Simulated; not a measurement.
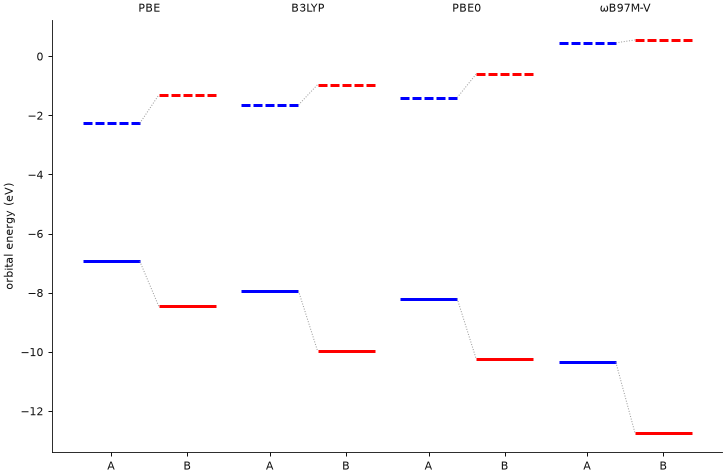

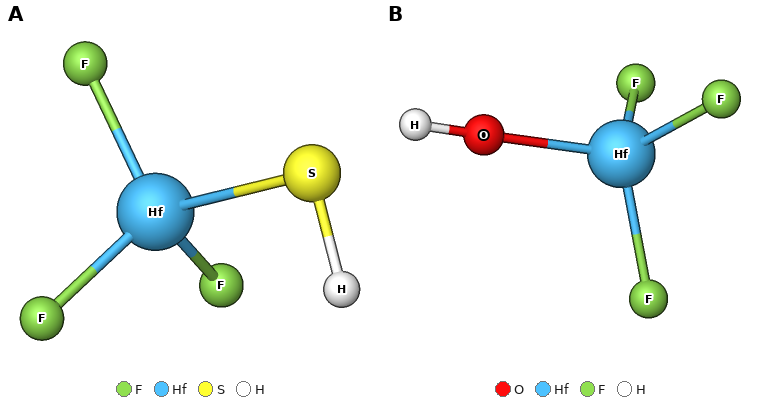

One change: A, HfHSF₃ (SMILES [F][Hf]([F])([F])[SH]), becomes B, HfHOF₃ (SMILES [OH][Hf]([F])([F])[F]). SH on Hf is replaced by OH. HOMO (solid) and LUMO (dashed) computed in def2-TZVPP at PBE0-D4/def2-TZVP geometries, both minima by their frequencies, gas phase. Empty levels above zero depend strongly on the basis.

**What does the change do to HOMO and LUMO?**

PBE: the HOMO falls by 1.53 eV, the LUMO rises by 0.96 eV, and the separation goes from 4.67 to 7.16 eV. B3LYP: the HOMO falls by 2.03 eV, the LUMO rises by 0.69 eV, and the separation goes from 6.29 to 9.00 eV. PBE0: the HOMO falls by 2.04 eV, the LUMO rises by 0.80 eV, and the separation goes from 6.80 to 9.64 eV. ωB97M-V: the HOMO falls by 2.38 eV, the LUMO rises by 0.10 eV, and the separation goes from 10.81 to 13.28 eV.

**Do the functionals agree on the effect?**

They agree on the direction for both levels; the HOMO shift lies between −2.38 and −1.53 eV and the LUMO shift between 0.10 and 0.96 eV, while the separations themselves differ by up to 6.1 eV between functionals.

Caveats: core potentials past krypton; spin-orbit coupling is left out, and with Hf it can shift these values.
